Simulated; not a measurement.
# Calculations on AlSiH$_{5}$O$_{2}$Cl$_{2}$

### Relaxation

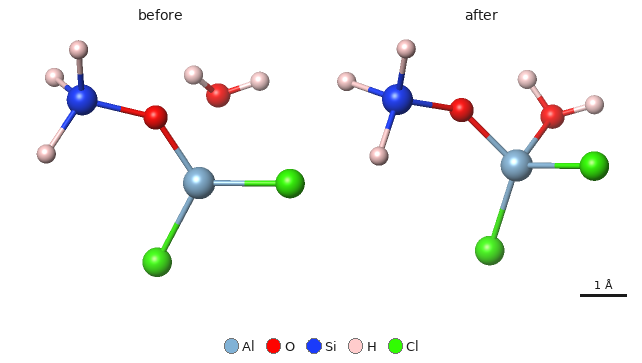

The structure of AlSiH$_{5}$O$_{2}$Cl$_{2}$ before (left) and after (right) a relaxation, at one scale.

Style: ball-and-stick. Shown at a tilt.

The run was meant to prepare an end point of a later path (reaction) calculation, from a guessed geometry; whether the relaxed structure still is that end point isn't judged here.

The calculation used RKS PBE-D4/6-31G* in the program.

Input file:
```yaml
crystal:
  periodic: [false, false, false]
  atoms:
    - { symbol: Al, position_ang: [-0.147679, -0.175157, 0.096084] }
    - { symbol: O, position_ang: [-0.294966, -0.204612, 1.844289] }
    - { symbol: Si, position_ang: [-1.438308, -0.654063, 2.980189] }
    - { symbol: H, position_ang: [-2.406646, -1.65906, 2.427372] }
    - { symbol: H, position_ang: [-0.729667, -1.248009, 4.161581] }
    - { symbol: H, position_ang: [-2.198799, 0.557122, 3.436352] }
    - { symbol: Cl, position_ang: [1.778359, -0.362957, -0.719168] }
    - { symbol: Cl, position_ang: [-1.861587, -0.265487, -1.109205] }
    - { symbol: O, position_ang: [0.209557, 2.578439, 1.115264] }
    - { symbol: H, position_ang: [1.171116, 2.711966, 0.987423] }
    - { symbol: H, position_ang: [0.159622, 1.958519, 1.892218] }
basis:
  gaussian: { orbitals: "6-31G*" }
hamiltonian:
  xc: pbe
  dispersion: d4
relax:
  f_tol: 0.03
  max_steps: 50
```

Command:
```bash
dft run input.yaml --threads 4 --pin off --max-ram 5120MiB --backend cpu --events-out ev --progress --plain --runs-dir out
```

> Describe what moved and what it gained.

After 19 accepted moves (21 points after the start) the energy has fallen by 0.874 eV. Largest force component: 1 eV/Å at the start, 0.026 eV/Å at the end. The line search rejected the trial steps at points 9, 15 of the run, counted from 0. The forces were under the threshold at step 16 (counted from 0), but the run went on from there. H6 moves most after the best rigid fit: 0.79 Å. Largest moves by element: H 0.79 Å, Cl 0.63 Å, O 0.62 Å, Al 0.60 Å, Si 0.17 Å. Near-neighbour distances that change, for instance: Al1–O9 2.958 → 1.983 Å, Al1–Cl7 2.100 → 2.139 Å, Al1–O2 1.755 → 1.734 Å, Al1–Cl8 2.097 → 2.116 Å. New bonds form, among them: Al1–O9 (2.96 → 1.98 Å). Among the angles between lasting bonds that change: Cl7–Al1–Cl8 121.5° → 116.6°, H10–O9–H11 103.7° → 107.0°, Al1–O2–Si3 137.6° → 140.1°. Among other motions, groups turn about Al1–O2 by about 50°, O2–Si3 by about 25°.

Limits of the set-up: the start holds two separate molecules, 2.2 Å apart at their closest, whose relative position is a soft coordinate.

### Relaxation

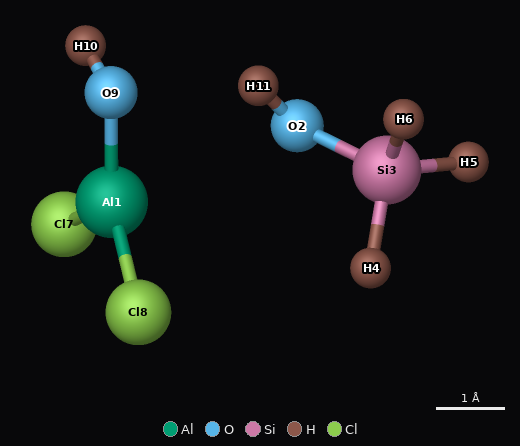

AlSiH5O2Cl2, before the relaxation. A ball-and-stick model, seen at a tilt.

The run was meant to prepare an end point of a later path (reaction) calculation, from a guessed geometry; whether the relaxed structure still is that end point isn't judged here.

Level of theory: RKS PBE-D4/6-31G* in the program.

Input file:
```yaml
crystal:
  periodic: [false, false, false]
  atoms:
    - { symbol: Al, position_ang: [0.090344, 0.613465, -0.392259] }
    - { symbol: O, position_ang: [-0.049918, 0.091568, 2.52284] }
    - { symbol: Si, position_ang: [-1.433552, -0.552038, 3.267473] }
    - { symbol: H, position_ang: [-2.242258, -1.341083, 2.281341] }
    - { symbol: H, position_ang: [-0.976985, -1.457577, 4.367278] }
    - { symbol: H, position_ang: [-2.290904, 0.540094, 3.845163] }
    - { symbol: Cl, position_ang: [1.836838, -0.312424, -1.114341] }
    - { symbol: Cl, position_ang: [-1.792256, -0.113911, -0.965683] }
    - { symbol: O, position_ang: [0.158038, 2.160607, 0.445103] }
    - { symbol: H, position_ang: [1.054911, 2.542199, 0.514103] }
    - { symbol: H, position_ang: [-0.113256, 1.0658, 2.341383] }
basis:
  gaussian: { orbitals: "6-31G*" }
hamiltonian:
  xc: pbe
  dispersion: d4
relax:
  f_tol: 0.03
  max_steps: 50
output:
  orbitals: {}
```

Launched with:
```bash
dft run input.yaml --threads 4 --pin off --max-ram 5120MiB --backend cpu --events-out ev --progress --plain --runs-dir out
```

### What does the optimiser find from here?

After 17 accepted moves (18 points after the start) the energy has fallen by 19.8 kcal/mol. Largest force component: 0.71 eV/Å at the start, 0.018 eV/Å at the end. The line search rejected the trial step at point 15 of the run, counted from 0. The atom that moves furthest after the best rigid fit is H6 (0.96 Å). Largest moves by element: H 0.96 Å, Cl 0.84 Å, Al 0.64 Å, O 0.44 Å, Si 0.32 Å. Some distances before and after: Al1–O2 2.965 → 1.945 Å, Al1–Si3 4.132 → 3.318 Å, Al1–H11 2.778 → 2.337 Å, O2–Si3 1.698 → 1.746 Å. New bonds form, among them: Al1–O2 (2.96 → 1.95 Å). Among the angles between lasting bonds that change: O2–Si3–H4 110.5° → 104.0°, Al1–O9–H10 114.3° → 120.2°, Cl7–Al1–Cl8 119.9° → 114.3°. Among other motions, groups turn about O2–Si3 by about 80°, Al1–O9 by about 50°.

History of the run:

```tsv
step	E − E(0), kcal/mol	largest force component, eV/Å	note
0	0.00	0.7075	
1	-5.53	0.7574	
2	-12.40	0.9304	
3	-15.22	0.8755	
4	-15.70	1.4170	
5	-18.05	0.4023	
6	-18.25	0.2219	
7	-18.58	0.1587	
8	-18.73	0.4622	
9	-18.98	0.1985	
10	-19.18	0.1116	
11	-19.41	0.1576	
12	-19.54	0.2830	
13	-19.67	0.1421	
14	-19.74	0.0650	
15	-19.67	0.2587	rejected
16	-19.79	0.0193	
17	-19.82	0.0356	
18	-19.83	0.0179
```

The structure at the end:

```xyz
11

Al   -0.0402    0.6398    0.2378
O    -0.1409    0.1728    2.1236
Si   -1.4374   -0.6444    2.9592
H    -1.6361   -1.8926    2.1797
H    -0.9109   -0.9041    4.3343
H    -2.6491    0.2220    3.0136
Cl    1.3234   -0.6979   -0.7055
Cl   -2.0820    0.3822   -0.3545
O     0.5135    2.2250    0.6974
H     1.0759    2.7408    0.0946
H     0.2248    0.9932    2.5322
```

After the run, drawn alike:

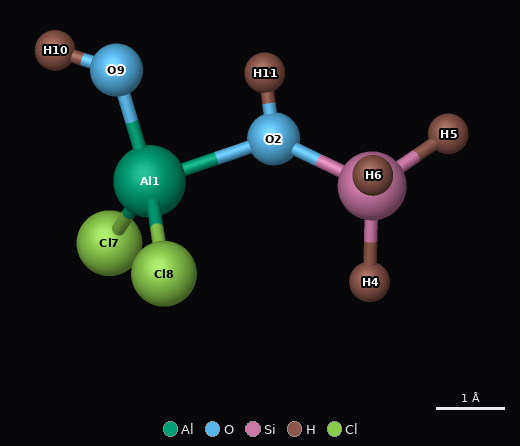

Limits of the set-up: the start holds two separate molecules, 2.2 Å apart at their closest, whose relative position is a soft coordinate.

### Path

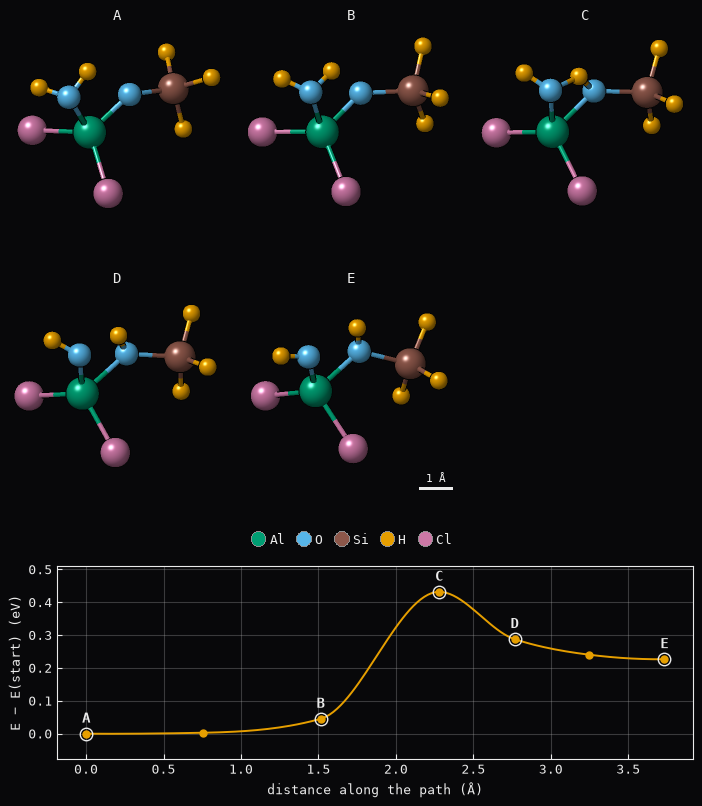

A search for the minimum-energy path of AlSiH₅O₂Cl₂ by the nudged elastic band. Images are numbered from 0 (start) to 6 (end). Frames A to E are images 0, 2, 3, 4, 6. The picture is a ball-and-stick view, seen at a tilt.

Method: RKS PBE-D4/6-31G*. Set-up: 5 movable images; climbing image; force threshold 0.05 eV/Å; iteration limit 60; starting path through a guess of the saddle point.

Q: Read off the barrier and say what moves.

A: Forward barrier 0.43 eV, backward barrier 0.21 eV, with image 3 at the top; the reaction energy is +0.23 eV. A hydrogen atom shifts from one atom to another. Breaking: H–O (0.99 → 2.23 Å). Forming: H–O (2.33 → 0.99 Å). The band converged in 29 iterations. The largest component of the band force went from 61 to 0.039 eV/Å. The climbing image converged on the top of the path. Its vibrational analysis gives one imaginary mode (848i cm⁻¹), as a transition state must have.

Cost: 3.5 min on 4 threads of Arm Neoverse V2 (shared host), peak memory 0.18 GiB.
